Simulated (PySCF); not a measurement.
## Electronic structure of C3H5NOSi (SMILES N#C/C=C/[SiH2]O) in real space

```xyz
11

N     3.7188    0.2894    0.0956
C     2.5888    0.1695    0.2559
C     1.1991    0.0289    0.4351
C     0.3419   -0.0109   -0.5884
Si   -1.5251   -0.2289   -0.4053
O    -1.9774   -0.1401    1.1508
H     0.8673   -0.0476    1.4636
H     0.7520    0.0645   -1.5878
H    -2.1629    0.8185   -1.2054
H    -1.9085   -1.5895   -0.7489
H    -1.8886    0.6489    1.6786
```

Geometry: GFN2-xTB.

Method: PySCF, PBE0/pcSseg-1, SCF density, gas phase, non-relativistic.

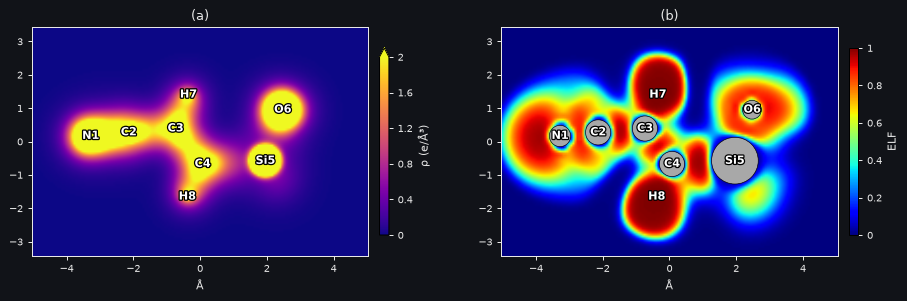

Figure 1. (a) electron density; (b) ELF on the plane of atoms C2, C3 and C4. Grey discs cover the atomic cores in the ELF map.

**Interpret the plot.**

The plane passes through N, C, Si, O and H nuclei. C–N (1.15 Å): ρ is about 3.6 e/Å³ halfway; the ELF peaks at about 0.85 between the atoms (a multiple bond). C–C (1.34 Å): ρ at the midpoint is about 2.3 e/Å³; the ELF peaks at about 0.90 between the atoms: a multiple bond. Si–O (1.62 Å): ρ at the midpoint is about 1.2 e/Å³; the ELF peaks at about 0.85 between the atoms: a polar covalent bond. C–Si (1.89 Å): ρ at the midpoint is about 0.94 e/Å³; the ELF peaks at about 1 between the atoms: a shared electron pair. C–C (1.41 Å): ρ at the midpoint is about 1.9 e/Å³; the ELF peaks at about 0.95 between the atoms: a covalent bond. The ELF also peaks beside N1 and O6, away from the bonds: lone-pair regions.

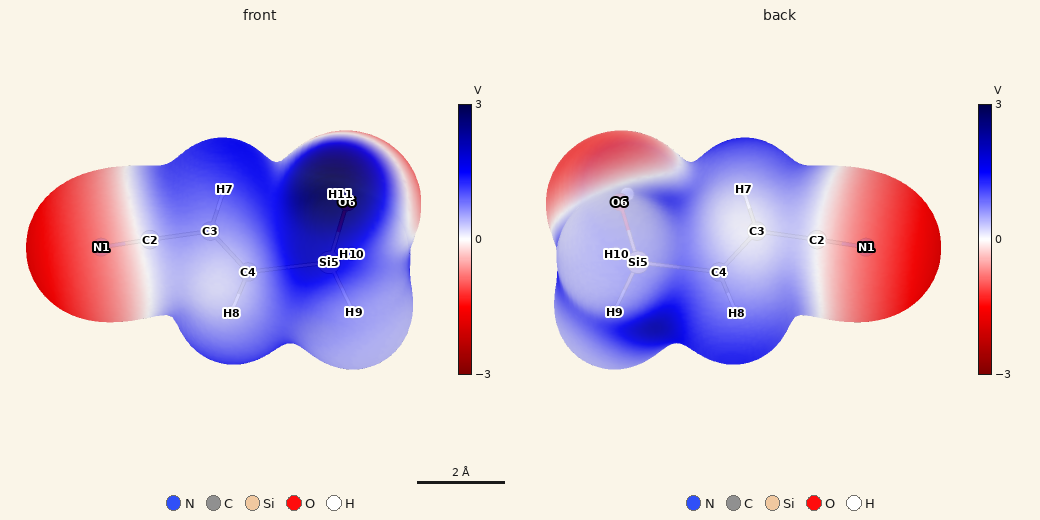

Figure 2. The molecular electrostatic potential painted on the density surface at 0.002 e/bohr³, seen from the front and from behind; the colour scale runs from red (negative) to blue (positive).

**Where is the surface potential most negative and most positive?**

The most negative region (about −1.8 V) lies over N1, the most positive (about +2.9 V) over H11. N1 is a likely acceptor of a hydrogen bond.

**What dipole moment does the calculation give?**

Its dipole moment is 3.69 D.

Time and hardware: the PBE0/pcSseg-1 NMR shielding run behind this (11 atoms in its input) took 26 s (wall time) on one thread of Intel Xeon at 2.7 GHz, with a peak memory of 0.63 GiB. The host was shared with other jobs, which can slow a run.
